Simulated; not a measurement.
# TiTe₂: crystal structure

TiTe₂ (space group P4₂/mnm, No. 136), a = 6.690 Å and c = 3.637 Å. Cell and atoms were relaxed with PBEsol.

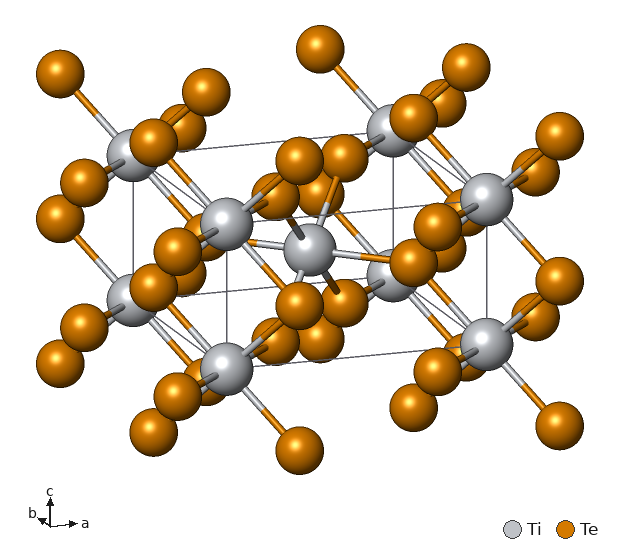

The frame is the conventional cell. Atoms beyond the cell are drawn where they complete the neighbours of those inside.

Each Ti has six Te neighbours, 2.67–2.78 Å away, at the corners of an octahedron. The TiTe₆ octahedra share edges and corners with one another. Each Te is bound to three Ti. Taken together, the bonds run through the whole crystal in three dimensions.

The conventional cell holds 2 formula units in 162.8 Å³, which makes a density of 6.18 g/cm³. This arrangement was built for the calculation; it isn't taken from a measured crystal.

Run time: 9.3 s on 8 threads of Arm Neoverse V1, shared host (cell relaxation, PBEsol, TiTe2, 6 atoms, k-mesh 6×6×8, cutoff 420 eV).
